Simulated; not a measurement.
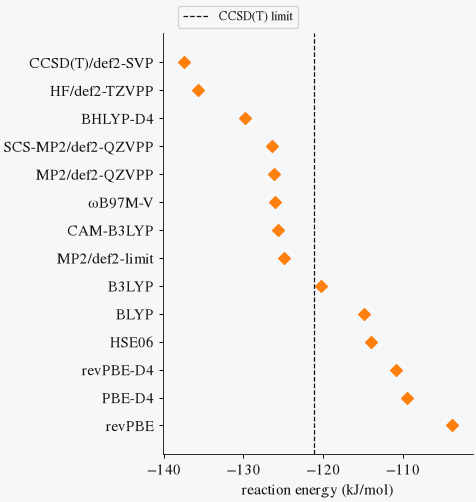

Electronic reaction energy of CH₄B₂ClFO (COBB(F)Cl) + CHF₃O (OC(F)(F)F) → CBClF₄O (FB(Cl)OC(F)(F)F) + CH₅BO (BOC) (SMILES in brackets) at several levels (functionals in def2-TZVPP unless a basis is named), isolated molecules at PBE0-D4 triple-zeta geometries, minima by their frequencies, no zero-point or thermal terms. The line is frozen-core CCSD(T) at the basis limit (MP2 extrapolated from triple and quadruple zeta, plus CCSD(T) less MP2 in a smaller set). No dispersion term is added to CAM-B3LYP, B3LYP, BLYP, HSE06 and revPBE. The distance of CCSD(T)/def2-SVP, SCS-MP2/def2-QZVPP and MP2/def2-QZVPP to the limit includes basis error.

**What do zero-point energy and temperature add?**

Zero-point change −2.6 kJ/mol; at 298.15 K and 1 bar the CCSD(T) limit plus thermal terms gives an enthalpy of reaction of −124.8 and a free energy of −118.5 kJ/mol (harmonic PBE0-D4 modes, ideal gas).

**Give the values.**

| level | kJ/mol | less CCSD(T) limit |
| --- | --- | --- |
| CCSD(T)/def2-SVP | −137.5 | −16.3 |
| HF/def2-TZVPP | −135.7 | −14.5 |
| BHLYP-D4 | −129.9 | −8.7 |
| SCS-MP2/def2-QZVPP | −126.4 | −5.2 |
| MP2/def2-QZVPP | −126.2 | −5.0 |
| ωB97M-V | −126.1 | −4.9 |
| CAM-B3LYP | −125.7 | −4.5 |
| MP2/def2-limit | −124.9 | −3.7 |
| B3LYP | −120.3 | 0.9 |
| BLYP | −114.8 | 6.3 |
| HSE06 | −114.0 | 7.2 |
| revPBE-D4 | −110.9 | 10.3 |
| PBE-D4 | −109.5 | 11.7 |
| revPBE | −103.9 | 17.3 |
| CCSD(T) limit | −121.2 | 0.0 |

Known limits of this run: one conformer of each flexible molecule.
